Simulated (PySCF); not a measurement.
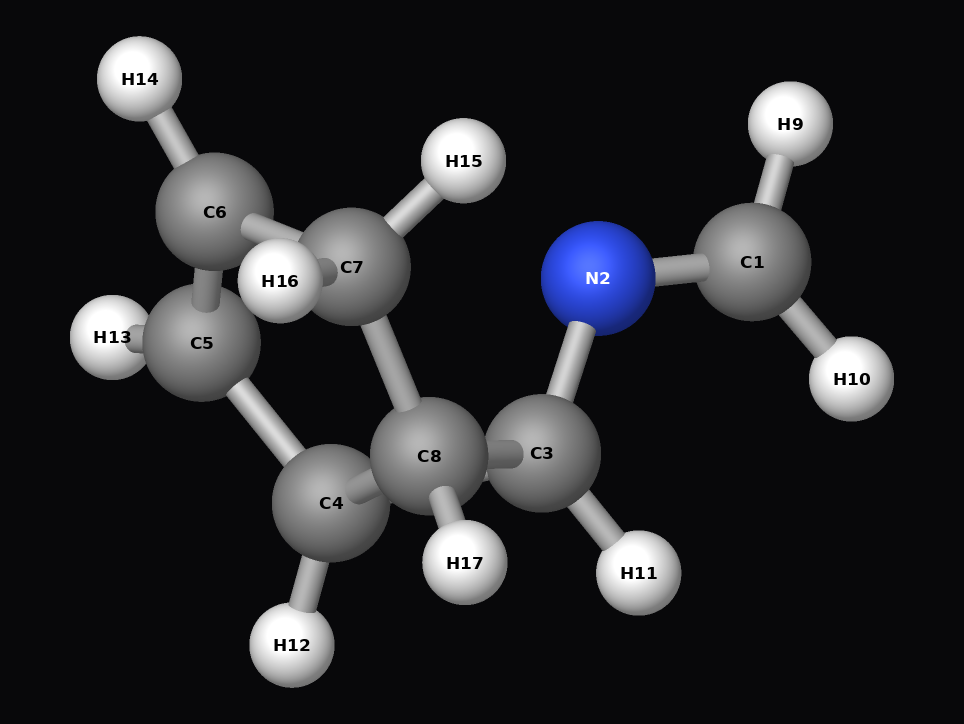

Every bond is drawn as one stick. The computed structure is the end point of a GFN2-xTB optimisation. No frequency run is at hand to confirm it as a minimum. Computed with PBE0/pcSseg-1 (PySCF 2.14.0).

List the Mayer bond orders of C1–N2, N2–C3, C3–C4, C3–C8, C4–C5, C4–C8, C5–C6, C6–C7, C7–C8 (bonds between heavy atoms, one of each equivalent set).

| bond | Mayer order | length (Å) |
| --- | --- | --- |
| C1–N2 | 1.94 | 1.254 |
| N2–C3 | 1.06 | 1.394 |
| C3–C4 | 0.87 | 1.526 |
| C3–C8 | 0.89 | 1.512 |
| C4–C5 | 1.02 | 1.478 |
| C4–C8 | 0.93 | 1.502 |
| C5–C6 | 1.85 | 1.326 |
| C6–C7 | 1.03 | 1.501 |
| C7–C8 | 1.02 | 1.517 |

Cost: the PBE0/pcSseg-1 NMR shielding run behind this (17 atoms in its input) took 21 s (wall time) on one thread of AMD EPYC 9R14, with a peak memory of 0.83 GiB. The host was shared with other jobs, which can slow a run.
